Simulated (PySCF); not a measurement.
C⁺: atomic calculation

- system: C⁺, configuration 1s2 2s2 2p1, multiplicity 2.
- method: unrestricted B97-3, ANO-RCC-VQZP, spin-free X2C-1e, Gaussian nucleus (PySCF)

The input:
```python
from pyscf import gto, scf, dft, mp, cc
import basis_set_exchange as bse
mol = gto.M(atom="C 0 0 0", charge=1, spin=1, symmetry="D2h",
            basis=gto.basis.parse(bse.get_basis("ANO-RCC-VQZP", elements=["C"], fmt="nwchem", header=False)),
            nucmod="G")
mf = dft.UKS(mol, xc="HYB_GGA_XC_B97_3").sfx2c1e()
mf.irrep_nelec = {'Ag': (2, 2), 'B2u': (1, 0)}
mf.kernel()
```

The script is an equivalent of what the driver set up; the driver started from orbitals of its own, so the log can be shorter than this script's would be, and it computed the properties (radii, ⟨L²⟩, response) afterwards. It held the occupations shell by shell, which the script's counts by irreducible representation don't always enforce.

Hardware: 1 CPU thread, shared host.

The run was one of a batch that the task file lists, launched with:
```bash
OMP_NUM_THREADS=1 python <driver script> TASK.json OUT
```

Log (extracts):
```
damping factor = 0
level_shift factor = 0
DIIS = <class 'pyscf.scf.diis.CDIIS'>
diis_start_cycle = 1
diis_space = 10
diis_damp = 0
SCF conv_tol = 1e-09
SCF conv_tol_grad = None
number electrons alpha = 3  beta = 2
XC functionals = HYB_GGA_XC_B97_3
    T. W. Keal and D. J. Tozer.,  J. Chem. Phys. 123, 121103 (2005)
cycle= 1 E= -37.4424690649927  delta_E= -0.00234  |g|= 0.00811  |ddm|= 0.0413
cycle= 2 E= -37.4425033773929  delta_E= -3.43e-05  |g|= 0.00127  |ddm|= 0.00588
cycle= 3 E= -37.4425043002326  delta_E= -9.23e-07  |g|= 0.000142  |ddm|= 0.00113
cycle= 4 E= -37.4425043079629  delta_E= -7.73e-09  |g|= 6.31e-06  |ddm|= 9.7e-05
cycle= 5 E= -37.4425043079827  delta_E= -1.98e-11  |g|= 3.66e-07  |ddm|= 5.53e-06
converged SCF energy = -37.4425043079827  <S^2> = 0.7523047  2S+1 = 2.0023034
```

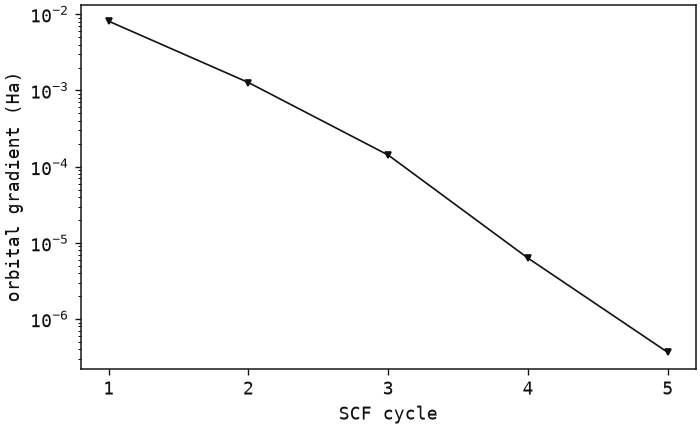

Convergence: orbital gradient against the SCF cycle. The residual falls at every step. It goes from 0.0081 to 3.7×10⁻⁷ in 5 steps.

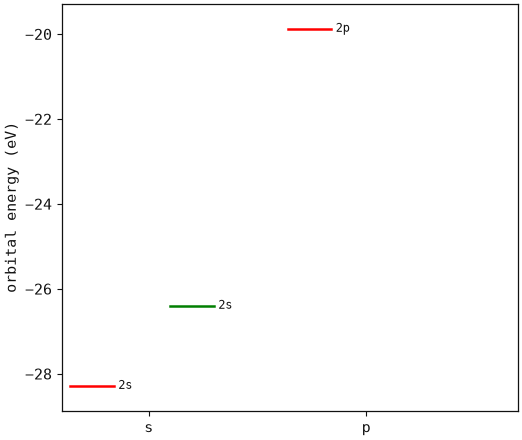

Orbital energies of the mean field, from the top down to −28.3 eV, by angular momentum, α spin at the left of each column and β at the right; ×n counts the orbitals under one label. The highest filled orbital is 2p α at −19.9 eV, the lowest empty one p α at −15.3 eV.

Results in brief:

| quantity | value |
| --- | --- |
| outcome | converged |
| total energy | −37.442504 hartree |
| ⟨S²⟩ | 0.752 |
| ⟨L²⟩ | 2.01 |
| SCF iterations | 5 |
